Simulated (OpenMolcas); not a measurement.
# CH4FSi (SMILES [CH2][SiH2]F), step by step, part 2 of 4

OpenMolcas 26.06. Earlier steps stand in the parts before.

**4. An energy scan at CASPT2(3,3)/ANO-RCC-VDZP (DKH2, ipea shift 0.25 Eh, pt2 variant SS) (run 3)**

step3.inp

```
* CH4FSi CASPT2
>>> COPY $CurrDir/step2.RasOrb $Project.RasOrb
>>> ForEach K in (1, 2, 3, 4, 5, 6, 7, 8, 9)

&GATEWAY
 Coord=$CurrDir/point$K.xyz
 Basis=ANO-RCC-VDZP
 Group=NoSym

&SEWARD

&RASSCF
 FileOrb=$Project.RasOrb
 Spin=2
 Nactel=3 0 0
 Inactive=15
 Ras2=3
 OrbListing=Nothing
 OrbAppear=Compact

&CASPT2
 Imaginary=0.2
 Frozen=7
>>> EndDo
```

Started as:

```console
$ export MOLCAS_MEM=1860
$ pymolcas step3.inp > step3.log
```

Output:

```text
--- Start Module: gateway ---

                                              &GATEWAY

                       available to each process: 1.9 GB of memory, 1 thread

++    Symmetry information:
      ---------------------

                    Character Table for C1

                             E
                    a        1  x, y, xy, Rz, z, xz, Ry, yz, Rx, I
--

++    Basis set information:
      ----------------------

      Basis set label: C.ANO-RCC...3S2P1D.

      Electronic valence basis set:
      ------------------
      Associated Effective Charge   6.000000 au
      Associated Actual Charge      6.000000 au
      Nuclear Model: Point charge

      Shell  nPrim  nBasis  Cartesian Spherical Contaminant
         s      14       3        X
         p       9       2        X
         d       4       1                 X

      Basis set label: SI.ANO-RCC...4S3P1D.

      Electronic valence basis set:
      ------------------
      Associated Effective Charge  14.000000 au
      Associated Actual Charge     14.000000 au
      Nuclear Model: Point charge

      Shell  nPrim  nBasis  Cartesian Spherical Contaminant
         s      17       4        X
         p      12       3        X
         d       5       1                 X

      Basis set label: F.ANO-RCC...3S2P1D.

      Electronic valence basis set:
      ------------------
      Associated Effective Charge   9.000000 au
      Associated Actual Charge      9.000000 au
      Nuclear Model: Point charge

      Shell  nPrim  nBasis  Cartesian Spherical Contaminant
         s      14       3        X
         p       9       2        X
         d       4       1                 X

      Basis set label: H.ANO-RCC...2S1P.

      Electronic valence basis set:
      ------------------
      Associated Effective Charge   1.000000 au
      Associated Actual Charge      1.000000 au
      Nuclear Model: Point charge

      Shell  nPrim  nBasis  Cartesian Spherical Contaminant
         s       8       2        X
         p       4       1        X
--

++    Molecular structure info:
      -------------------------

                    ************************************************
                    **** Cartesian Coordinates / bohr, angstrom ****
                    ************************************************

     Center  Label                x              y              z                     x              y              z
        1      C1              -1.772877       0.390327      -1.243398             -0.938166       0.206552      -0.657978
        2      SI2              0.987068      -0.438129       0.662013              0.522334      -0.231848       0.350322
        3      F3               1.108011      -3.446951       0.960589              0.586334      -1.824048       0.508322
        4      H4              -2.902619      -0.880612      -1.962481             -1.536000      -0.466000      -1.038500
        5      H5              -2.271953       2.335989      -1.663106             -1.202266       1.236152      -0.880078
        6      H6               0.838347       0.672841       3.237331              0.443634       0.356052       1.713122
        7      H7               3.378328       0.392972      -0.555349              1.787734       0.207952      -0.293878

                    ***************************************
                    *    InterNuclear Distances / bohr    *
                    ***************************************

               1 C1            2 SI2           3 F3            4 H4            5 H5            6 H6
    1 C1       0.000000
    2 SI2      3.454595        0.000000
    3 F3       5.280320        3.026018        0.000000
    4 H4       1.846262        4.713112        5.587091        0.000000
    5 H5       2.052031        4.870640        7.193770        3.291487        0.000000
    6 H6       5.193769        2.808672        4.714760        6.591365        6.037741        0.000000
    7 H7       5.196954        2.809060        4.711414        6.561428        6.076851        4.573210

               7 H7
    7 H7       0.000000

                    *******************************************
                    *    InterNuclear Distances / angstrom    *
                    *******************************************

               1 C1            2 SI2           3 F3            4 H4            5 H5            6 H6
    1 C1       0.000000
    2 SI2      1.828093        0.000000
    3 F3       2.794225        1.601300        0.000000
    4 H4       0.977000        2.494071        2.956561        0.000000
    5 H5       1.085888        2.577432        3.806779        1.741780        0.000000
    6 H6       2.748424        1.486285        2.494943        3.488000        3.195035        0.000000
    7 H7       2.750109        1.486491        2.493173        3.472158        3.215731        2.420039

               7 H7
    7 H7       0.000000

                    **************************************
                    *    Valence Bond Angles / degree    *
                    **************************************
                          Atom centers                 Phi
                      4 H4       1 C1       5 H5       115.10
                      6 H6       2 SI2      7 H7       108.99
--

            Nuclear Potential Energy            108.31558080 au

--- Stop Module: gateway /rc=_RC_ALL_IS_WELL_ ---

--- Start Module: seward ---

                                              &SEWARD

                       available to each process: 1.9 GB of memory, 1 thread

[... 131 lines left out ...]
      Convergence after 10 iterations
[... 12 lines left out ...]
      conf/sym  111     Coeff  Weight
[... 14 lines left out ...]
      RASSCF energy for state  1                   -429.35644853
[... 42 lines left out ...]
      Dipole Moment (debye):
[... 122 lines left out ...]
      Imaginary shift                            0.20
[... 51 lines left out ...]
      Total energy:            -429.7586790622
[... 287 lines left out ...]
                                         RASSCF iterations: Energy and convergence statistics
[... 21 lines left out ...]
      energy=    -429.367732
[... 11 lines left out ...]
++    Final optimization conditions:
[... 17 lines left out ...]
      Von Neumann Entropy (Root   1) =  0.57435
[... 109 lines left out ...]
 ###    WARNING: User changed nr of frozen orbitals.                         ###
[... 88 lines left out ...]
      Reference energy:        -429.3677315899
[... 223 lines left out ...]
      Nuclear repulsion energy =  107.44617863
[... 88 lines left out ...]
      printout of CI-coefficients larger than  0.05 for root  1
[... 9 lines left out ...]
      *                                                    Final results                                                     *
[... 19 lines left out ...]
::    RASSCF root number  1 Total energy:   -429.36317385
[... 98 lines left out ...]
      Spin density orbitals for root   1 are written to the SPDORB.1 file
[... 98 lines left out ...]
  FINAL CASPT2 RESULT:
[... 27 lines left out ...]
::    CASPT2 Root  1     Total energy:   -429.76382500
[... 284 lines left out ...]
      Note: transformation to natural orbitals
[... 9 lines left out ...]
      Natural orbitals and occupation numbers for root  1
[... 20 lines left out ...]
      Final state energy(ies):
[... 100 lines left out ...]
      Natural orbitals for root   1 are written to the RASORB.1 file
[... 72 lines left out ...]
 Compute H0 matrices for state    1
[... 34 lines left out ...]
      Reference weight:           0.88871
[... 296 lines left out ...]
      Convergence after 12 iterations
[... 12 lines left out ...]
      conf/sym  111     Coeff  Weight
[... 15 lines left out ...]
      RASSCF energy for state  1                   -429.30722014
[... 42 lines left out ...]
      Dipole Moment (debye):
[... 122 lines left out ...]
      Imaginary shift                            0.20
[... 49 lines left out ...]
      Total energy:            -429.7043053948
[... 288 lines left out ...]
                                         RASSCF iterations: Energy and convergence statistics
[... 21 lines left out ...]
      energy=    -429.268075
[... 13 lines left out ...]
++    Final optimization conditions:
[... 17 lines left out ...]
      Von Neumann Entropy (Root   1) =  0.92787
[... 109 lines left out ...]
 ###    WARNING: User changed nr of frozen orbitals.                         ###
[... 87 lines left out ...]
      Reference energy:        -429.2680746999
[... 224 lines left out ...]
      Nuclear repulsion energy =  105.22074051
[... 88 lines left out ...]
      printout of CI-coefficients larger than  0.05 for root  1
[... 11 lines left out ...]
      *                                                    Final results                                                     *
[... 19 lines left out ...]
::    RASSCF root number  1 Total energy:   -429.23692043
[... 98 lines left out ...]
      Spin density orbitals for root   1 are written to the SPDORB.1 file
[... 96 lines left out ...]
  FINAL CASPT2 RESULT:
[... 27 lines left out ...]
::    CASPT2 Root  1     Total energy:   -429.62741276
[... 283 lines left out ...]
      Note: transformation to natural orbitals
[... 10 lines left out ...]
      Natural orbitals and occupation numbers for root  1
[... 20 lines left out ...]
      Final state energy(ies):
[... 100 lines left out ...]
      Natural orbitals for root   1 are written to the RASORB.1 file
[... 72 lines left out ...]
 Compute H0 matrices for state    1
[... 32 lines left out ...]
      Reference weight:           0.89043
[... 295 lines left out ...]
      Convergence after  9 iterations
[... 12 lines left out ...]
      conf/sym  111     Coeff  Weight
[... 16 lines left out ...]
      RASSCF energy for state  1                   -429.21312731
[... 42 lines left out ...]
      Dipole Moment (debye):
[... 29 lines left out ...]
++    LoProp analysis:
      ----------------

++    Static properties:
      ------------------

      LoProp Charges per center

                   C1       SI2      F3       H4       H5       H6       H7
      Nuclear      6.0000  14.0000   9.0000   1.0000   1.0000   1.0000   1.0000
      Electronic  -6.3571 -12.9168  -9.5513  -1.0000  -0.8758  -1.1494  -1.1496

      Total       -0.3571   1.0832  -0.5513  -0.0000   0.1242  -0.1494  -0.1496
--

      Natural Bond Order analysis for root number:  1

++    Natural Bond Order analysis
      ---------------------------
      Based on LoProp computed density
      -------------------------------------------------------------------------------------
      Atom A       Atom B       Bond Order
      -------------------------------------------------------------------------------------
      NBO located      0.999 non-bonded electrons on atom C1
      NBO located      0.997 non-bonded electrons on atom SI2
      NBO located      0.999 non-bonded electrons on atom SI2
      NBO located      1.000 non-bonded electrons on atom SI2
      NBO located      1.000 non-bonded electrons on atom SI2
      NBO located      1.000 non-bonded electrons on atom SI2
      NBO located      1.000 non-bonded electrons on atom F3
      NBO located      0.987 non-bonded electrons on atom F3
      NBO located      0.989 non-bonded electrons on atom F3
      The remaining    9.341 electrons are to be considered as diffuse
--

--

      Average orbitals are written to the RASORB file
      Natural orbitals for root   1 are written to the RASORB.1 file
      Spin density orbitals for root   1 are written to the SPDORB.1 file

--- Stop Module: rasscf /rc=_RC_ALL_IS_WELL_ ---
--- Module rasscf spent 2 seconds ---

--- Start Module: caspt2 ---

                                              &CASPT2

                       available to each process: 1.9 GB of memory, 1 thread

 ###############################################################################
 ###    WARNING: User changed nr of frozen orbitals.                         ###
 ###############################################################################

++    Wave function specifications:
      -----------------------------

      Number of closed shell electrons          16
      Number of electrons in active shells       3
      Max number of holes in RAS1 space          0
      Max number of electrons in RAS3 space      0
      Number of inactive orbitals                8
      Number of active orbitals                  3
      Number of secondary orbitals              48
      Spin quantum number                      0.5
      State symmetry                             1
      Number of CSFs                             8
      Number of CASSCF root(s) available         1
      CASPT2 state passed to geometry opt.       1
      A file JOBMIX will be created
      This is a CASSCF or RASSCF reference function
--

++    Orbital specifications:
      -----------------------

      Symmetry species                           1
                                                 a
      Frozen orbitals                            7
      Inactive orbitals                          8
      Active orbitals                            3
      Secondary orbitals                        48
      Deleted orbitals                           0
      Number of basis functions                 66
--

++    CASPT2 specifications:
      ----------------------

      Type of calculation                        SS-CASPT2
      Fock operator                              state-specific
      IPEA shift                                 0.25
      Real shift                                 0.00
      Imaginary shift                            0.20
      The input orbitals will be transformed to quasi-canonical
--

--------------------------------------------------------------------------------
 Estimated memory requirements:
  POLY3 :                   250248
  RHS:                      313416
  SIGMA :                   362896
  PRPCTL:                        0
 Available workspace:    232487588

++ CASPT2 computation for group   1

********************************************************************************
 Multi-State initialization phase begins for group   1
--------------------------------------------------------------------------------
********************************************************************************
 Compute H0 matrices for state    1
--------------------------------------------------------------------------------
--------------------------------------------------------------------------------
 H0 matrices have been computed.

********************************************************************************
  CASPT2 EQUATION SOLUTION
--------------------------------------------------------------------------------

  Total nr of CASPT2 parameters:
   Before reduction:      157596
   After  reduction:      152184

 Variance of |WF0>:       1.5179642729

 The contributions to the second order correlation energy in atomic units.
-----------------------------------------------------------------------------------------------------------------------------
  IT.      VJTU        VJTI        ATVX        AIVX        VJAI        BVAT        BJAT        BJAI        TOTAL       RNORM
-----------------------------------------------------------------------------------------------------------------------------
   1    -0.000008   -0.000039   -0.000141   -0.013179   -0.009421   -0.006986   -0.041403   -0.311442   -0.382621    0.002058
   2    -0.000009   -0.000039   -0.000143   -0.013252   -0.009426   -0.007005   -0.041484   -0.311461   -0.382818    0.000224
   3    -0.000009   -0.000039   -0.000143   -0.013254   -0.009425   -0.007005   -0.041485   -0.311458   -0.382817    0.000036
   4    -0.000009   -0.000039   -0.000143   -0.013253   -0.009425   -0.007005   -0.041483   -0.311458   -0.382814    0.000004
-----------------------------------------------------------------------------------------------------------------------------

  FINAL CASPT2 RESULT:

      Reference energy:        -429.2131273091
      E2 (Non-variational):      -0.3828142226
      Shift correction:          -0.0019022749
      E2 (Variational):          -0.3847164976
      Total energy:            -429.5978438066
      Residual norm:              0.0000005831
      Reference weight:           0.89151

      Contributions to the CASPT2 correlation energy
      Active & Virtual Only:         -0.0071475962
      One Inactive Excited:          -0.0547451923
      Two Inactive Excited:          -0.3209214341

++ Denominators, etc.
--------------------------------------------------------------------------------------------------------------
 Report on small energy denominators, large coefficients, and large energy contributions.
CASE  SYMM ACTIVE-MIX  NON-ACTIVE INDICES          DENOMINATOR     RHS VALUE       COEFFICIENT     CONTRIBUTION
BJAIM    1  Se1.062 In1.011 Se1.062 In1.012         7.14448200     -0.21158288      0.02959196     -0.00626115
--

   (Skipping property calculation,
    use PROP keyword to activate)
--

  Total CASPT2 energies:
::    CASPT2 Root  1     Total energy:   -429.59784381

  A NEW JOBIPH FILE NAMED 'JOBMIX' IS PREPARED.
********************************************************************************
--- Stop Module: caspt2 /rc=_RC_ALL_IS_WELL_ ---

>>> END FOREACH

.##################.
.# Happy landing! #.
.##################.

    Timing: Wall=114.03 User=101.46 System=12.37
```

It took 1.9 min on 1 thread of Intel Xeon Platinum 8259CL at 2.50GHz (Skylake/Cascade Lake), shared host; peak memory 0.42 GiB.

The scan, from its lowest point:

| H4–C1 (Å) | energy (kJ/mol) |
| --- | --- |
| 0.977 | 27.7 |
| 1.085 | 0.0 |
| 1.194 | 14.2 |
| 1.357 | 72.6 |
| 1.574 | 170.5 |
| 1.845 | 280.9 |
| 2.171 | 372.4 |
| 2.605 | 429.2 |
| 3.256 | 450.0 |

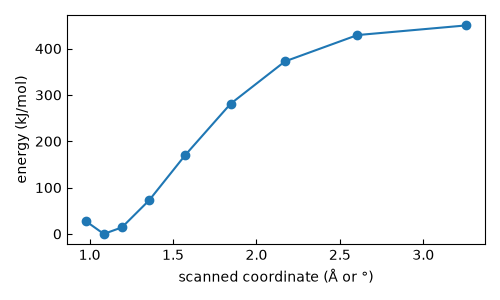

Energy along the scan.

(Continued in part 3 of 4.)
